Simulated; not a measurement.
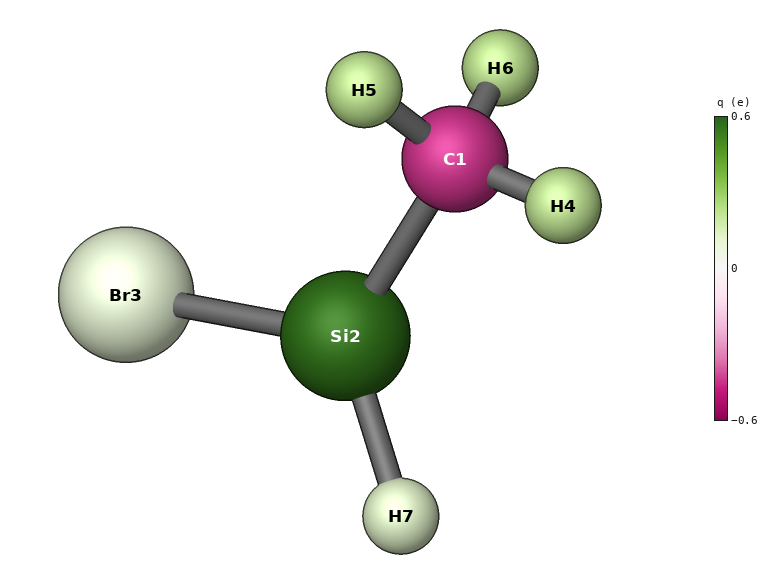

Atoms are coloured by their Mulliken charges. State: charge +1, singlet. The computed structure is the end point of a PBE0-D4/def2-TZVP optimisation. No frequency run is at hand to confirm it as a minimum. Level of theory: RKS PBE0-D4/def2-TZVP.

Which atom carries the highest charge (most positive or least negative)?

Si2 (0.57 e).

And the lowest?

C1 (−0.44 e).

List the Mulliken charges.

```
atom  value (e)
  C1      −0.44
 Si2       0.57
 Br3       0.10
  H4       0.21
  H5       0.22
  H6       0.22
  H7       0.13
```

Mulliken values depend strongly on the basis set and can even reverse the polarity of a bond.

Cost: the PBE0-D4/def2-TZVP relaxation behind this (7 atoms in its input) needed 14 s of wall time on 2 threads of Arm Neoverse V2. The host was shared, so the time is rough. The program was a development build.
